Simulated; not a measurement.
# Molecular dynamics, with input and output: C (part 1 of 4)

- system: C (slab, 18 atoms in the cell)
- method: DFT PBE-D3(BJ), scalar-relativistic, plane waves, PAW, PAW set soft_1, no spin polarisation

One setting was made poor on purpose. It belongs to a series of runs on one base structure; here: dynamics from the last frame of the run before. Figures and captions count atoms from 1; the log counts them from 0 in places.

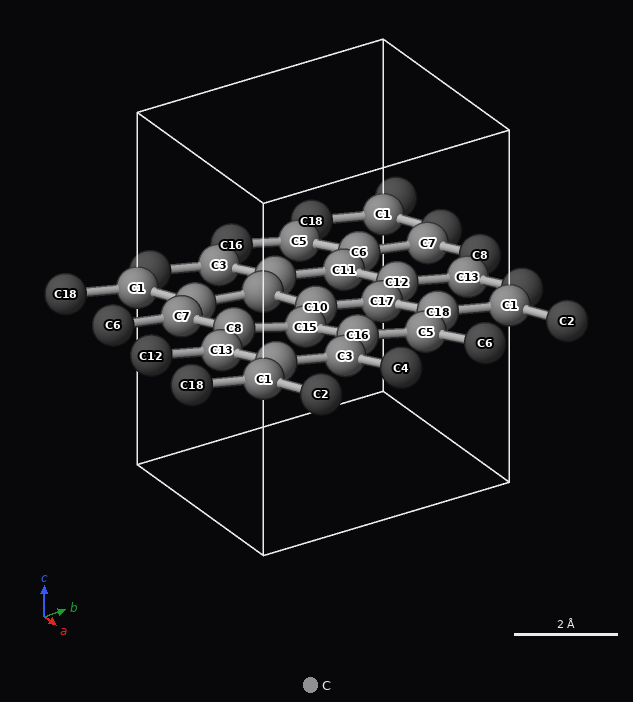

The structure as given in the input (ball-and-stick view of the cell of the calculation, with the vacuum cut short, seen slightly off an axis; neighbours outside the cell are drawn fainter; atoms are numbered from 1 in the order of the input). Near neighbours in the crystal (not all of them lie inside the picture): C has 3 C at 1.35 to 1.49 Å.

The input
```yaml
accuracy: low
crystal:
  lattice:
    - [7.398, 0.0, 0.0]
    - [-3.699, 6.406856, 0.0]
    - [0.0, 0.0, 11.0]
  atoms:
    - { symbol: C, position: [0.00211394, -0.00045615, 0.09296729] }
    - { symbol: C, position: [0.22420912, 0.12047311, 0.08473104] }
    - { symbol: C, position: [0.00108165, 0.33188239, 0.0896829] }
    - { symbol: C, position: [0.22244631, 0.44680179, 0.08955983] }
    - { symbol: C, position: [-0.0001498, 0.65928426, 0.0900874] }
    - { symbol: C, position: [0.22913764, 0.78442524, 0.09034429] }
    - { symbol: C, position: [0.33562123, 0.00815732, 0.09491336] }
    - { symbol: C, position: [0.55364463, 0.10995962, 0.09544601] }
    - { symbol: C, position: [0.33088925, 0.33992194, 0.09492198] }
    - { symbol: C, position: [0.5515736, 0.44401681, 0.08983501] }
    - { symbol: C, position: [0.33572535, 0.66746114, 0.09163562] }
    - { symbol: C, position: [0.55669481, 0.77163618, 0.09158255] }
    - { symbol: C, position: [0.66886474, 0.00022598, 0.08938427] }
    - { symbol: C, position: [0.89234759, 0.10726168, 0.09036259] }
    - { symbol: C, position: [0.6671588, 0.34184367, 0.08659585] }
    - { symbol: C, position: [0.88554001, 0.44190985, 0.0930852] }
    - { symbol: C, position: [0.66284323, 0.65475343, 0.08970815] }
    - { symbol: C, position: [0.88025789, 0.77044167, 0.09152047] }
basis:
  ecutwfc: 420.0
kpoints:
  mp_grid: { grid: [2, 2, 1] }
hamiltonian:
  xc: pbe
  dispersion: d3bj
  pseudopotentials: { kind: paw, paw: { folder: soft_1 } }
scf:
  occupations: { method: fermi_dirac, width: 0.05 }
  lower_state_search: "off"
  max_iter: 57
md:
  timestep: 9.0
  n_steps: 140
  ensemble: nvt_nose_hoover
  temperature: 450.0
  initial_velocities: maxwell_boltzmann
  seed: 637316
  nose_hoover: { tau: 50.0, chain_length: 5 }
```

Run on 1 thread of Arm Neoverse V1, 24 GiB of memory available, shared host.

Launched with:
```bash
dft run input.yaml --threads 1 --pin off --max-ram 3072MiB --backend cpu --events-out ev --progress --plain --runs-dir out
```

Log
```
Warning: md: disabling space-group detection — thermal motion breaks the input geometry's symmetry, so no spatial operation reduces the k-mesh or symmetrises the density; time reversal is kept, so that k and −k are solved as one point where they differ and the mesh holds both, and exact exchange and, on two spinor components, a DFT+U term hold to it where the run has them: on two components no moment then forms, and a state that bears one, which a typed moment (crystal.atoms[].spin; refused beside efield: under a hybrid functional) reaches, can lie lower, under hf by electronvolts; crystal.symmetry.detect: false (a key that needs symmetry detection or time reversal refuses this as the deck is read) with time_reversal: false beside it drops time reversal too
Engine: dft, aarch64-unknown-linux-gnu
Pseudopotentials: kind: paw
Pseudopotential: C, paw, valence charge 4, recommended cutoff 420 eV (normal), [file]
Functional definition: PBE
  parameter kappa = 0.804
  parameter beta = 0.06672455060314922
  exchange = pbe_x(kappa = kappa, mu = beta*pi^2/3)
  correlation = pbe_c(beta = beta)
Crystal: 18 atoms, lattice volume = 521.377 Å³
Basis set: ecut = 420 eV, 10225 PW (Γ), exchange–correlation on 100×100×150 points (8 copies of the dense FFT grid, shifted against one another)
Bands: 54, of which v1, the nominal top of the filled ones, is band 36 counted from 1 (35 counted from 0)
Symmetry: 1 space group operations
k-points: 4
Non-local potential: C, projectors of the file, l = 0: 2, l = 1: 2, l = 2: 1
PAW form: soft (Blöchl's): semilocal exchange-correlation on the pseudo side does not see the compensation charge
PAW one-centre angular grid: C, 110 points (default); XC on 64 Gauss nodes
Initial density: superposition of atomic densities (neutral atoms: chi_scale 0, normalization atom)
Initial wavefunctions: pseudopotential atomic-orbital guess
Functional: x = pbe(κ = 0.804, μ = 0.2195149727645171), c = pbe(β = 0.06672455060314922)
SCF iter   1: F=—  HF=-4527.855559 eV  |F-HF|=—  |Δ(HF+E_count)|=         —  Δρ=7.11e-2  dr2=2.43e1  ethr=3.10e-3  ⟨swp⟩=15.0  Hψ=1562  notcnv=0  defer=17
preconditioner: auto → LDOS  [insulator: Δε(μ)=0.243 eV  Ē_g=15.961 eV  σ=0.050 eV  W_gap=0.84  n_scr=60 (ndim 8)  ℏωp=13.8 eV  f_vac=0.616  D(μ)=1.79/eV (n_scr^D=2)  ε∞_Penn≈1.7  β→1.0]
SCF iter   2: F=—  HF=-4518.381237 eV  |F-HF|=—  |Δ(HF+E_count)|=    9.47e0  Δρ=2.38e-2  dr2=2.85e0  ethr=3.10e-3  ⟨swp⟩=8.8  Hψ=935  notcnv=0  defer=41
SCF iter   3: F=—  HF=-4517.276944 eV  |F-HF|=—  |Δ(HF+E_count)|=    1.10e0  Δρ=2.14e-3  dr2=2.46e-2  ethr=3.10e-3  ⟨swp⟩=4.5  Hψ=509  notcnv=0  defer=46
SCF iter   4: F=—  HF=-4517.273646 eV  |F-HF|=—  |Δ(HF+E_count)|=   3.30e-3  Δρ=7.61e-4  dr2=3.60e-3  ethr=3.41e-5  ⟨swp⟩=4.0  Hψ=372  notcnv=0  defer=45
SCF iter   5: F=—  HF=-4517.273127 eV  |F-HF|=—  |Δ(HF+E_count)|=   5.19e-4  Δρ=2.53e-4  dr2=3.25e-4  ethr=5.00e-6  ⟨swp⟩=2.0  Hψ=314  notcnv=0  defer=45
SCF iter   6: F=—  HF=-4517.273182 eV  |F-HF|=—  |Δ(HF+E_count)|=   5.48e-5  Δρ=9.51e-5  dr2=4.87e-5  ethr=4.52e-7  ⟨swp⟩=2.0  Hψ=306  notcnv=0  defer=45
SCF iter   7: F=—  HF=-4517.273245 eV  |F-HF|=—  |Δ(HF+E_count)|=   6.30e-5  Δρ=2.28e-5  dr2=3.67e-6  ethr=6.77e-8  ⟨swp⟩=2.0  Hψ=267  notcnv=0  defer=45
SCF iter   8: F=—  HF=-4517.273048 eV  |F-HF|=—  |Δ(HF+E_count)|=   1.97e-4  Δρ=7.98e-6  dr2=5.52e-7  ethr=5.10e-9  ⟨swp⟩=2.5  Hψ=373  notcnv=0  defer=45
SCF iter   9: F=—  HF=-4517.273049 eV  |F-HF|=—  |Δ(HF+E_count)|=   7.67e-7  Δρ=2.77e-6  dr2=6.93e-8  ethr=7.67e-10  ⟨swp⟩=2.2  Hψ=289  notcnv=0  defer=45
SCF iter  10: F=-4517.273049 eV  HF=-4517.273049 eV  |F-HF|=2.10e-8  |Δ(HF+E_count)|=   1.59e-7  Δρ=8.83e-7  dr2=5.41e-9  ethr=2.50e-11  ⟨swp⟩=5.0  Hψ=741  notcnv=0
SCF 1 converged in 10 iterations: F = -4517.273049 eV  dr2 = 5.41e-9
  greatest PAW one-centre occupation: 0.687 electrons in one spin orbital (limit 2), on the C atom at site 9 (counted from 0), in its partial waves of l = 0
md step     0: t =     0.00 fs  T =   450.0 K  F+E_penalty+E_count = -4517.27304873 eV  E_kin = 0.988839 eV  conserved = -4516.28420974 eV  (10 SCF iters)
Initial density: handed on by an earlier stage of this run
Initial wavefunctions: those handed on with the density
SCF iter   1: F=—  HF=-4513.480556 eV  |F-HF|=—  |Δ(HF+E_count)|=         —  Δρ=2.81e-2  dr2=3.78e0  ethr=3.10e-3  ⟨swp⟩=6.2  Hψ=986  notcnv=0  defer=16
preconditioner: auto → LDOS  [metal: Δε(μ)=0.067 eV  Ē_g=14.162 eV  σ=0.050 eV  W_gap=0.32  n_scr=60 (ndim 8)  ℏωp=13.8 eV  f_vac=0.656  D(μ)=4.81/eV (n_scr^D=22)  β→1.0]
SCF iter   2: F=—  HF=-4512.607809 eV  |F-HF|=—  |Δ(HF+E_count)|=   8.73e-1  Δρ=1.37e-2  dr2=1.14e0  ethr=3.10e-3  ⟨swp⟩=3.2  Hψ=549  notcnv=0  defer=44
SCF iter   3: F=—  HF=-4512.300105 eV  |F-HF|=—  |Δ(HF+E_count)|=   3.08e-1  Δρ=4.13e-3  dr2=1.13e-1  ethr=1.59e-3  ⟨swp⟩=2.2  Hψ=324  notcnv=0  defer=44
SCF iter   4: F=—  HF=-4512.282552 eV  |F-HF|=—  |Δ(HF+E_count)|=   1.76e-2  Δρ=1.69e-3  dr2=1.88e-2  ethr=1.56e-4  ⟨swp⟩=2.5  Hψ=389  notcnv=0  defer=40
SCF iter   5: F=—  HF=-4512.281540 eV  |F-HF|=—  |Δ(HF+E_count)|=   1.01e-3  Δρ=7.08e-4  dr2=3.77e-3  ethr=2.62e-5  ⟨swp⟩=3.0  Hψ=316  notcnv=0  defer=40
SCF iter   6: F=—  HF=-4512.281090 eV  |F-HF|=—  |Δ(HF+E_count)|=   4.49e-4  Δρ=2.59e-4  dr2=5.72e-4  ethr=5.23e-6  ⟨swp⟩=2.0  Hψ=321  notcnv=0  defer=40
SCF iter   7: F=—  HF=-4512.281051 eV  |F-HF|=—  |Δ(HF+E_count)|=   3.96e-5  Δρ=1.29e-4  dr2=1.32e-4  ethr=7.95e-7  ⟨swp⟩=2.2  Hψ=319  notcnv=0  defer=40
SCF iter   8: F=—  HF=-4512.281064 eV  |F-HF|=—  |Δ(HF+E_count)|=   1.31e-5  Δρ=6.26e-5  dr2=3.61e-5  ethr=1.83e-7  ⟨swp⟩=2.0  Hψ=277  notcnv=0  defer=40
SCF iter   9: F=—  HF=-4512.281136 eV  |F-HF|=—  |Δ(HF+E_count)|=   7.20e-5  Δρ=2.19e-5  dr2=4.93e-6  ethr=5.01e-8  ⟨swp⟩=2.0  Hψ=245  notcnv=0  defer=40
SCF iter  10: F=—  HF=-4512.280937 eV  |F-HF|=—  |Δ(HF+E_count)|=   1.98e-4  Δρ=8.83e-6  dr2=7.46e-7  ethr=6.85e-9  ⟨swp⟩=2.5  Hψ=353  notcnv=0  defer=40
SCF iter  11: F=—  HF=-4512.280938 eV  |F-HF|=—  |Δ(HF+E_count)|=   6.47e-7  Δρ=3.79e-6  dr2=1.38e-7  ethr=1.04e-9  ⟨swp⟩=2.0  Hψ=268  notcnv=0  defer=40
SCF iter  12: F=—  HF=-4512.280938 eV  |F-HF|=—  |Δ(HF+E_count)|=   1.56e-7  Δρ=1.61e-6  dr2=1.86e-8  ethr=1.92e-10  ⟨swp⟩=2.0  Hψ=276  notcnv=0  defer=40
SCF iter  13: F=-4512.280938 eV  HF=-4512.280938 eV  |F-HF|=9.70e-9  |Δ(HF+E_count)|=   4.00e-8  Δρ=5.65e-7  dr2=2.08e-9  ethr=2.50e-11  ⟨swp⟩=4.2  Hψ=642  notcnv=0
SCF 2 converged in 13 iterations: F = -4512.280938 eV  dr2 = 2.08e-9
  greatest PAW one-centre occupation: 0.704 electrons in one spin orbital (limit 2), on the C atom at site 1 (counted from 0), in its partial waves of l = 0
md step     1: t =     9.00 fs  T =  2201.4 K  F+E_penalty+E_count = -4512.28093813 eV  E_kin = 4.837294 eV  conserved = -4507.28278359 eV  (13 SCF iters, 5 dispersion substeps)
[... from here on the SCF iterations and repeated set-up lines of each step are left out, up to the last step ...]
md step     2: t =    18.00 fs  T = 51681.4 K  F+E_penalty+E_count = -4434.04491172 eV  E_kin = 113.565696 eV  conserved = -4172.12269708 eV  (14 SCF iters, 7 dispersion substeps)
md step     3: t =    27.00 fs  T = 157082.6 K  F+E_penalty+E_count = -3580.13790641 eV  E_kin = 345.176341 eV  conserved = 210769.85725742 eV  (15 SCF iters, 21 dispersion substeps)
md step     4: t =    36.00 fs  T = 134138.5 K  F+E_penalty+E_count = -3887.41380651 eV  E_kin = 294.758688 eV  conserved = 595141.30448641 eV  (21 SCF iters, 49 dispersion substeps)
md step     5: t =    45.00 fs  T = 123385.3 K  F+E_penalty+E_count = -4419.34993426 eV  E_kin = 271.129308 eV  conserved = 751445.54491694 eV  (24 SCF iters, 49 dispersion substeps)
md step     6: t =    54.00 fs  T = 57339.1 K  F+E_penalty+E_count = -4442.82638882 eV  E_kin = 125.998007 eV  conserved = 752215.57803467 eV  (23 SCF iters, 49 dispersion substeps)
md step     7: t =    63.00 fs  T = 11439.8 K  F+E_penalty+E_count = -4444.02263837 eV  E_kin = 25.137993 eV  conserved = 752238.16680548 eV  (20 SCF iters, 49 dispersion substeps)
md step     8: t =    72.00 fs  T = 27517.3 K  F+E_penalty+E_count = -4438.21924910 eV  E_kin = 60.467034 eV  conserved = 752398.12958873 eV  (16 SCF iters, 49 dispersion substeps)
md step     9: t =    81.00 fs  T = 45950.4 K  F+E_penalty+E_count = -4433.95317430 eV  E_kin = 100.972264 eV  conserved = 752774.45420150 eV  (17 SCF iters, 49 dispersion substeps)
md step    10: t =    90.00 fs  T = 79929.9 K  F+E_penalty+E_count = -4383.17634108 eV  E_kin = 175.639503 eV  conserved = 754650.41865480 eV  (22 SCF iters, 49 dispersion substeps)
md step    11: t =    99.00 fs  T = 82228.8 K  F+E_penalty+E_count = -4429.04812556 eV  E_kin = 180.691241 eV  conserved = 757017.59865950 eV  (21 SCF iters, 49 dispersion substeps)
md step    12: t =   108.00 fs  T = 29239.1 K  F+E_penalty+E_count = -4436.49244579 eV  E_kin = 64.250475 eV  conserved = 757197.00314609 eV  (28 SCF iters, 49 dispersion substeps)
md step    13: t =   117.00 fs  T = 71381.1 K  F+E_penalty+E_count = -4384.64681472 eV  E_kin = 156.854348 eV  conserved = 758430.54022089 eV  (24 SCF iters, 49 dispersion substeps)
md step    14: t =   126.00 fs  T = 72913.1 K  F+E_penalty+E_count = -4427.70604839 eV  E_kin = 160.220710 eV  conserved = 759836.20976782 eV  (17 SCF iters, 49 dispersion substeps)
md step    15: t =   135.00 fs  T = 11000.7 K  F+E_penalty+E_count = -4433.32272376 eV  E_kin = 24.173223 eV  conserved = 759848.31350826 eV  (14 SCF iters, 49 dispersion substeps)
md step    16: t =   144.00 fs  T = 27775.7 K  F+E_penalty+E_count = -4415.55758875 eV  E_kin = 61.034859 eV  conserved = 760024.19707898 eV  (17 SCF iters, 49 dispersion substeps)
md step    17: t =   153.00 fs  T = 70660.2 K  F+E_penalty+E_count = -4371.25766584 eV  E_kin = 155.270041 eV  conserved = 761125.35250685 eV  (17 SCF iters, 49 dispersion substeps)
md step    18: t =   162.00 fs  T = 73142.0 K  F+E_penalty+E_count = -4428.27689041 eV  E_kin = 160.723632 eV  conserved = 762519.63817320 eV  (21 SCF iters, 49 dispersion substeps)
md step    19: t =   171.00 fs  T = 12796.5 K  F+E_penalty+E_count = -4427.58937717 eV  E_kin = 28.119267 eV  conserved = 762550.35525600 eV  (20 SCF iters, 49 dispersion substeps)
md step    20: t =   180.00 fs  T = 13192.5 K  F+E_penalty+E_count = -4427.70705226 eV  E_kin = 28.989415 eV  conserved = 762598.74634357 eV  (23 SCF iters, 49 dispersion substeps)
md step    21: t =   189.00 fs  T = 110646.1 K  F+E_penalty+E_count = -4149.60695748 eV  E_kin = 243.135934 eV  conserved = 792343.31544037 eV  (19 SCF iters, 49 dispersion substeps)
md step    22: t =   198.00 fs  T = 107979.4 K  F+E_penalty+E_count = -4326.58744065 eV  E_kin = 237.276091 eV  conserved = 817106.78078126 eV  (18 SCF iters, 49 dispersion substeps)
md step    23: t =   207.00 fs  T = 92722.2 K  F+E_penalty+E_count = -4439.52627555 eV  E_kin = 203.749596 eV  conserved = 822423.51856805 eV  (23 SCF iters, 49 dispersion substeps)
md step    24: t =   216.00 fs  T = 14853.8 K  F+E_penalty+E_count = -4435.57037244 eV  E_kin = 32.640107 eV  conserved = 822472.97368980 eV  (20 SCF iters, 49 dispersion substeps)
md step    25: t =   225.00 fs  T = 16107.2 K  F+E_penalty+E_count = -4434.04722892 eV  E_kin = 35.394287 eV  conserved = 822541.60660411 eV  (22 SCF iters, 49 dispersion substeps)
md step    26: t =   234.00 fs  T = 59962.0 K  F+E_penalty+E_count = -4397.81955790 eV  E_kin = 131.761700 eV  conserved = 823225.82915630 eV  (22 SCF iters, 49 dispersion substeps)
md step    27: t =   243.00 fs  T = 87343.8 K  F+E_penalty+E_count = -4365.69300573 eV  E_kin = 191.931062 eV  conserved = 826395.15712185 eV  (18 SCF iters, 49 dispersion substeps)
md step    28: t =   252.00 fs  T = 85929.1 K  F+E_penalty+E_count = -4436.26818386 eV  E_kin = 188.822304 eV  conserved = 829535.75619424 eV  (22 SCF iters, 49 dispersion substeps)
md step    29: t =   261.00 fs  T = 14159.4 K  F+E_penalty+E_count = -4427.09670308 eV  E_kin = 31.114068 eV  conserved = 829585.40687194 eV  (16 SCF iters, 49 dispersion substeps)
md step    30: t =   270.00 fs  T = 72105.7 K  F+E_penalty+E_count = -4382.34127354 eV  E_kin = 158.446431 eV  conserved = 830801.14293727 eV  (17 SCF iters, 49 dispersion substeps)
md step    31: t =   279.00 fs  T = 74618.5 K  F+E_penalty+E_count = -4436.76702029 eV  E_kin = 163.968188 eV  conserved = 832350.14847140 eV  (15 SCF iters, 49 dispersion substeps)
md step    32: t =   288.00 fs  T = 10228.6 K  F+E_penalty+E_count = -4442.49066318 eV  E_kin = 22.476485 eV  conserved = 832357.52010251 eV  (19 SCF iters, 49 dispersion substeps)
md step    33: t =   297.00 fs  T =  9429.9 K  F+E_penalty+E_count = -4440.28420332 eV  E_kin = 20.721517 eV  conserved = 832389.22687472 eV  (16 SCF iters, 57 dispersion substeps)
md step    34: t =   306.00 fs  T = 71261.2 K  F+E_penalty+E_count = -4395.38317527 eV  E_kin = 156.590857 eV  conserved = 833429.80347196 eV  (18 SCF iters, 57 dispersion substeps)
md step    35: t =   315.00 fs  T = 91956.2 K  F+E_penalty+E_count = -4336.77882178 eV  E_kin = 202.066464 eV  conserved = 838175.25998910 eV  (21 SCF iters, 57 dispersion substeps)
md step    36: t =   324.00 fs  T = 88323.8 K  F+E_penalty+E_count = -4437.33761570 eV  E_kin = 194.084504 eV  conserved = 841927.94187496 eV  (20 SCF iters, 57 dispersion substeps)
md step    37: t =   333.00 fs  T = 14799.8 K  F+E_penalty+E_count = -4431.39364964 eV  E_kin = 32.521451 eV  conserved = 841979.46419429 eV  (20 SCF iters, 57 dispersion substeps)
md step    38: t =   342.00 fs  T = 43624.8 K  F+E_penalty+E_count = -4415.14250902 eV  E_kin = 95.862103 eV  conserved = 842350.76345192 eV  (26 SCF iters, 57 dispersion substeps)
md step    39: t =   351.00 fs  T = 53109.2 K  F+E_penalty+E_count = -4432.75647983 eV  E_kin = 116.703197 eV  conserved = 842884.29232734 eV  (22 SCF iters, 57 dispersion substeps)
md step    40: t =   360.00 fs  T = 24764.8 K  F+E_penalty+E_count = -4426.49132957 eV  E_kin = 54.418755 eV  conserved = 843020.46761735 eV  (25 SCF iters, 57 dispersion substeps)
md step    41: t =   369.00 fs  T = 41921.4 K  F+E_penalty+E_count = -4421.35675471 eV  E_kin = 92.118848 eV  conserved = 843352.53683740 eV  (19 SCF iters, 57 dispersion substeps)
md step    42: t =   378.00 fs  T = 77024.1 K  F+E_penalty+E_count = -4390.59163717 eV  E_kin = 169.254381 eV  conserved = 844971.55722941 eV  (16 SCF iters, 57 dispersion substeps)
md step    43: t =   387.00 fs  T = 74845.3 K  F+E_penalty+E_count = -4436.31350116 eV  E_kin = 164.466474 eV  conserved = 846592.38038846 eV  (19 SCF iters, 57 dispersion substeps)
md step    44: t =   396.00 fs  T = 10507.2 K  F+E_penalty+E_count = -4433.42921657 eV  E_kin = 23.088732 eV  conserved = 846610.44069673 eV  (20 SCF iters, 57 dispersion substeps)
```

The PBE-D3(BJ) dynamics run behind this (18 atoms in its input) took 34 min of wall time on one thread of Arm Neoverse V1. The machine was shared with other jobs. The program was a development build.
